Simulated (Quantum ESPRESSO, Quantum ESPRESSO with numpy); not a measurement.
# Band extrema and thermoelectric coefficients of Sc2AsP (invented, CuAu-ordered zincblende type), part 7 of 7

Aim: where do the bands of Sc2AsP (invented, CuAu-ordered zincblende type) have their extrema, how heavy are electrons and holes, and what Seebeck coefficient follows?

Quantum ESPRESSO 7.5; DFT PBEsol, scalar-relativistic, plane waves, GBRV ultrasoft pseudopotentials.

So far. Step 6 (Bands along a path): The path shows an indirect gap of 1.35 eV (valence top at Γ, conduction bottom at M). The least direct gap is 1.38 eV. Step 7 (Curvature at the band edges): The refined gap is 1.347 eV, within a few meV of the value on the ground-state mesh.

### Step 8. Transport from the interpolated bands

The bands are interpolated by star functions and summed on a fine mesh. With rigid bands and one relaxation time τ, the Seebeck coefficient is free of τ and the conductivities scale with it.

This step: DFT PBEsol, scalar-relativistic, plane waves, GBRV ultrasoft pseudopotentials (Quantum ESPRESSO with numpy post-processing).

Numbers from this step:

```yaml
hole_density_of_states_mass_at_300_k: 8.17 m_e, all valleys
electron_density_of_states_mass_at_300_k: 2.13 m_e, all valleys; rough where light
gap_used: 1.347 eV
```

Rigid bands, constant relaxation time; rows that the mesh does not resolve are left out; y agrees with x. Transport, by row, the first 40 of 48 rows:

```
T (K)  doping (cm^-3, + holes)  mu - E_VBM (eV)  S x (uV/K)  S z (uV/K)  sigma/tau x (1/(Ω m s))  sigma/tau z (1/(Ω m s))  kappa_e/tau x (W/(m K s))  kappa_e/tau z (W/(m K s))  S² sigma/tau x (W/(m K² s))  S² sigma/tau z (W/(m K² s))  R_H, B along z (cm³/C)  Lorenz number (1e-8 V²/K²)  conductivity mass (m_e)  minority/majority carriers  mean S with tau ~ 1/DOS (uV/K)
  300                 -1.00e21            1.491       -92.9      -122.2                  1.88e19                  1.48e19                    1.33e14                    1.13e14                      1.62e11                      2.20e11                -0.00528                        2.41                     1.61                    5.20e-26                           -45.7
  300                 -3.00e20            1.414      -146.7      -163.9                  5.63e18                  3.68e18                    4.03e13                    3.23e13                      1.21e11                      9.88e10                 -0.0188                        2.52                      1.7                    3.40e-24                           -80.7
  300                 -1.00e20            1.365      -218.9      -225.9                  1.81e18                  1.17e18                    1.25e13                    9.69e12                      8.69e10                      5.99e10                 -0.0577                        2.41                     1.76                    6.80e-23                          -157.6
  300                 -3.00e19            1.326      -314.6      -318.1                  5.33e17                  3.47e17                    3.56e12                    2.73e12                      5.27e10                      3.51e10                  -0.194                        2.32                      1.8                    1.00e-21                          -254.7
  300                 -1.00e19            1.295        -407      -409.6                  1.76e17                  1.15e17                    1.17e12                    8.91e11                      2.92e10                      1.93e10                  -0.585                         2.3                     1.81                    1.00e-20                          -347.3
  300                 -3.00e18            1.263        -510      -512.3                  5.28e16                  3.45e16                    3.48e11                    2.65e11                      1.37e10                       9.06e9                   -1.95                        2.29                     1.81                    1.20e-19                          -450.2
  300                 -1.00e18            1.235      -604.5      -606.6                  1.76e16                  1.15e16                    1.16e11                    8.82e10                       6.42e9                       4.23e9                   -5.86                        2.28                     1.81                    1.10e-18                          -544.7
  300                 -1.00e17            1.175      -802.8      -804.9                  1.76e15                  1.15e15                    1.16e10                     8.81e9                       1.13e9                       7.45e8                   -58.6                        2.28                     1.81                    1.10e-16                            -743
  300                  1.00e17           0.2243       974.9       995.8                  8.79e14                  8.40e14                     4.38e9                     3.83e9                       8.35e8                       8.33e8                    72.7                        1.62                     3.26                    1.10e-16                           876.2
  300                  1.00e18           0.1648       776.5       797.4                  8.78e15                  8.40e15                    4.38e10                    3.83e10                       5.30e9                       5.34e9                    7.27                        1.62                     3.26                    1.10e-18                           677.8
  300                  3.00e18           0.1363       681.9       702.7                  2.64e16                  2.52e16                    1.31e11                    1.15e11                      1.23e10                      1.24e10                    2.42                        1.62                     3.26                    1.20e-19                           583.2
  300                  1.00e19           0.1052       578.4       599.1                  8.77e16                  8.39e16                    4.37e11                    3.83e11                      2.93e10                      3.01e10                   0.728                        1.62                     3.26                    1.10e-20                           479.8
  300                  3.00e19           0.0766       484.2       504.8                  2.62e17                  2.52e17                    1.31e12                    1.14e12                      6.15e10                      6.41e10                   0.243                        1.61                     3.27                    1.20e-21                             386
  300                  1.00e20           0.0448       382.3       402.3                  8.64e17                  8.34e17                    4.30e12                    3.76e12                      1.26e11                      1.35e11                  0.0738                        1.61                      3.3                    1.00e-22                           285.2
  300                  3.00e20           0.0148       292.2       310.6                  2.52e18                  2.47e18                    1.25e13                    1.09e13                      2.15e11                      2.39e11                  0.0253                        1.59                     3.38                    1.10e-23                           198.7
  300                  1.00e21          -0.0216       200.5       213.6                  7.70e18                  7.95e18                    3.80e13                    3.34e13                      3.09e11                      3.63e11                 0.00829                        1.56                     3.62                    7.90e-25                           119.9
  600                 -1.00e21            1.466        -161      -189.2                  1.84e19                  1.65e19                    2.31e14                    2.05e14                      4.76e11                      5.91e11                -0.00458                        2.09                     1.59                    1.20e-12                          -106.4
  600                 -3.00e20            1.373      -243.8      -276.9                  5.54e18                  4.44e18                    7.22e13                    6.38e13                      3.29e11                      3.41e11                 -0.0168                        2.23                     1.63                    2.40e-11                          -168.7
  600                 -1.00e20            1.305      -330.1      -362.9                  1.84e18                  1.42e18                    2.42e13                    2.16e13                      2.01e11                      1.88e11                 -0.0517                        2.28                     1.66                    2.70e-10                          -250.7
  600                 -3.00e19            1.239      -430.7      -462.9                  5.51e17                  4.21e17                    7.26e12                    6.50e12                      1.02e11                      9.03e10                  -0.174                         2.3                     1.67                     3.20e-9                          -350.1
  600                 -1.00e19            1.181      -524.4      -556.5                  1.84e17                  1.40e17                    2.42e12                    2.17e12                      5.05e10                      4.33e10                  -0.523                        2.31                     1.67                     3.00e-8                          -443.5
  600                 -3.00e18            1.118      -627.8      -659.8                  5.50e16                  4.19e16                    7.26e11                    6.51e11                      2.17e10                      1.82e10                   -1.75                        2.31                     1.67                     3.30e-7                          -546.8
  600                 -1.00e18            1.061      -722.4      -754.4                  1.83e16                  1.40e16                    2.42e11                    2.17e11                       9.57e9                       7.94e9                   -5.24                        2.31                     1.67                     3.00e-6                          -641.4
  600                 -1.00e17            0.942      -920.5      -952.4                  1.84e15                  1.40e15                    2.50e10                    2.25e10                       1.55e9                       1.27e9                   -52.4                        2.38                     1.67                     3.00e-4                          -839.7
  600                  1.00e17           0.5229        1066        1061                  5.78e14                  5.83e14                     6.95e9                     5.47e9                       6.57e8                       6.56e8                     125                        1.86                     4.86                     3.00e-4                           995.1
  600                  1.00e18           0.4039       870.2       864.1                  5.77e15                  5.83e15                    4.57e10                    3.62e10                       4.37e9                       4.35e9                    12.6                        1.22                     4.87                     3.00e-6                           814.4
  600                  3.00e18           0.3471       775.5       769.5                  1.73e16                  1.75e16                    1.36e11                    1.08e11                      1.04e10                      1.04e10                    4.18                        1.22                     4.87                     3.40e-7                           719.9
  600                  1.00e19           0.2848       671.8       665.8                  5.77e16                  5.83e16                    4.54e11                    3.60e11                      2.60e10                      2.58e10                    1.26                        1.22                     4.87                     3.00e-8                           616.3
  600                  3.00e19           0.2279       577.2       571.1                  1.73e17                  1.75e17                    1.36e12                    1.08e12                      5.76e10                      5.70e10                   0.419                        1.22                     4.87                     3.30e-9                           521.9
  600                  1.00e20           0.1653       473.7       467.4                  5.74e17                  5.80e17                    4.53e12                    3.60e12                      1.29e11                      1.27e11                   0.126                        1.22                     4.89                    3.00e-10                           419.1
  600                  3.00e20           0.1075       379.8       372.9                  1.71e18                  1.73e18                    1.35e13                    1.08e13                      2.46e11                      2.40e11                  0.0427                        1.23                     4.93                    3.30e-11                           326.9
  600                  1.00e21           0.0418       278.5       269.7                  5.51e18                  5.59e18                    4.44e13                    3.56e13                      4.27e11                      4.06e11                  0.0134                        1.25                     5.09                    2.70e-12                           231.7
  900                 -1.00e21             1.43      -204.7      -224.4                  1.80e19                  1.74e19                    2.98e14                    2.67e14                      7.53e11                      8.76e11                -0.00407                         1.8                     1.58                     4.80e-8                          -158.2
  900                 -3.00e20            1.313      -299.1      -324.5                  5.44e18                  4.95e18                    9.20e13                    8.11e13                      4.87e11                      5.21e11                 -0.0147                        1.86                      1.6                     7.30e-7                          -236.4
  900                 -1.00e20             1.22      -390.4      -417.3                  1.82e18                  1.62e18                    3.10e13                    2.73e13                      2.77e11                      2.82e11                 -0.0451                        1.89                     1.61                     7.20e-6                          -322.7
  900                 -3.00e19            1.124      -492.8      -520.2                  5.45e17                  4.82e17                    9.36e12                    8.24e12                      1.32e11                      1.30e11                  -0.151                        1.91                     1.61                     8.30e-5                          -423.4
  900                 -1.00e19            1.038      -586.7      -614.2                  1.82e17                  1.60e17                    3.23e12                    2.86e12                      6.25e10                      6.05e10                  -0.455                        1.98                     1.62                     7.60e-4                          -517.1
  900                 -3.00e18           0.9451      -685.9      -713.1                  5.50e16                  4.85e16                    1.33e12                    1.21e12                      2.59e10                      2.47e10                    -1.5                        2.72                     1.61                      0.0083                          -619.3
  900                 -1.00e18           0.8645      -747.2      -771.4                  1.98e16                  1.75e16                    1.42e12                    1.36e12                      1.10e10                      1.04e10                   -4.05                         8.2                        -                       0.066                          -704.3
  900                 -1.00e17           0.7733      -588.4      -589.3                  7.08e15                  6.33e15                    3.15e12                    3.04e12                       2.45e9                       2.20e9                   -8.25                        50.6                        -                         0.7                          -758.8
```

Mean of the diagonal. Seebeck coefficient against p-type doping:

```
p-type doping (cm^-3)  300 K (μV/K)  600 K (μV/K)  900 K (μV/K)
               1.0e17           982          1064          -390
               1.0e18           784           868           518
               3.0e18           689           774           756
               1.0e19           585           670           706
               3.0e19           491           575           616
               1.0e20           389           472           513
               3.0e20           298           378           418
               1.0e21           205           276           316
```

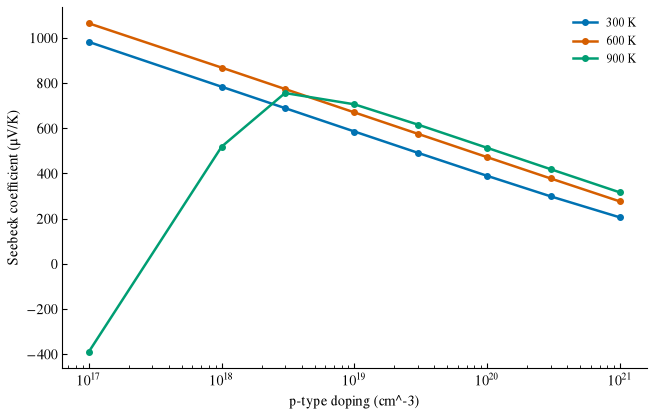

Seebeck coefficient, plotted against p-type doping.

The density of states has structure finer than the step of the table below, so its rows give means over 0.25 eV, whole bins alone (the curve runs from -1.5 to 2.84 eV). Peaks (eV: height): -0.500: 14.2, -0.180: 22.6, 2.820: 10.9.

The density of states by energy, zero at the valence-band maximum; means over each step:

```
energy (eV)  density of states (states/eV/cell)
      -1.25                                1.54
      -1.00                                3.05
      -0.75                                4.28
      -0.50                                9.97
      -0.25                                10.8
       0.00                                3.43
       0.25                                   0
       0.50                                   0
       0.75                                   0
       1.00                                   0
       1.25                              0.0300
       1.50                                1.51
       1.75                                2.66
       2.00                                2.67
       2.25                                3.02
       2.50                                4.18
```

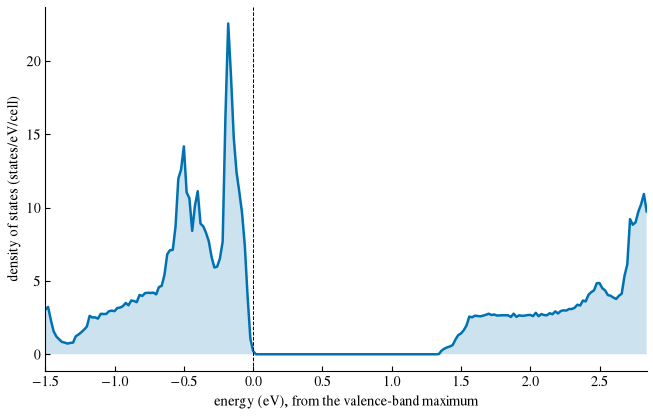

Density of states, plotted against energy.

Settings: bands on 14×14×10 points, 1379 star functions (5 a point), sums on 81×81×60; no shift of the gap.

The thermal density-of-states mass of electrons, 2.1 mₑ, agrees with 2.3 mₑ from the curvature and the valley count.

### Step 9. Results

```json
{"gap": "1.347 eV, indirect", "valence-band maximum": "Γ", "conduction-band minimum": "M", "electron masses (mₑ)": "2.12, 2.12, 2.85", "hole masses along [100], from the top branch down (mₑ)": "11.5, 0.456", "hole masses along [001], from the top branch down (mₑ)": "2.36, 2.36", "Seebeck coefficient at 300 K, n-type 1e19 cm⁻³ (x, y, z)": "-407, -407, -410 µV/K", "Seebeck coefficient at 300 K, p-type 1e19 cm⁻³ (x, y, z)": "578, 578, 599 µV/K"}
```

Sc2AsP (invented, CuAu-ordered zincblende type) has an indirect gap of 1.35 eV at this level, from Γ to M, with conductivity masses of 2.3 mₑ (from the curvature) for electrons and 3.3 mₑ (thermal average) for holes. A second conduction valley lies only 0.099 eV higher and fills at high doping or temperature. The valence top is 2-fold degenerate, so holes have several branches whose masses depend on direction. At 1e20 cm⁻³ and 300 K the power factor over τ is larger for holes, by a factor of 1.7; equal relaxation times are assumed, which favours heavy bands. At low doping and high temperature, carriers excited across this gap cut the Seebeck coefficient and raise the Lorenz number. Between 1e17 and 1e18 cm⁻³ the Seebeck coefficient of holes falls by 198 µV/K, the (k/e) ln 10 = 198 µV/K a decade of a non-degenerate gas. At 300 K and 1e18 cm⁻³ the electrons give a Lorenz number of 2.28e-8 V²/K², against 1.86e-8 for one parabolic band: non-parabolic or further bands raise it, and so does an edge that the interpolation resolves poorly, so the value is rough. Semilocal functionals usually give gaps that are too small, and light masses that are too light along with them. Spin–orbit coupling is left out, which can shift and split bands of the heavier elements. The structure was built on a prototype and is not known to exist; its stability against other structures was not tested.

Measured cost of this study's runs, whether or not they are used above (Quantum ESPRESSO's pw.x, PBEsol, Sc2AsP, 4 atoms, cutoff 40 Ry), all on 4 MPI ranks of Arm Neoverse V2, shared host:

| run | k-mesh | dense mesh | runs | wall time |
| --- | --- | --- | --- | --- |
| SCF | 4×4×4 | – | 1 | 15 s |
| cell relaxation | 6×6×4 | – | 1 | 5.3 min |
| SCF | 6×6×4 | – | 1 | 19 s |
| states at fixed density | 14×14×10 | 14×14×10 | 1 | 66 s |
| bands at fixed density | – | – | 2 | 23 to 69 s each |

Each time is that of one step. Some steps read the files of earlier runs, which need not all be listed here.

[Launcher and loader lines and one remark on files are left out of these logs.]

[Logs are printed without paths, hosts, clocks, repeated set-up lines and the standing remarks that a program may print on its own settings, such as how far it seeks lower states.]

[Hosts, paths, dates, database ids (printed as entryN), source tags and the programs' standing remarks are cut or masked in the printed files.]
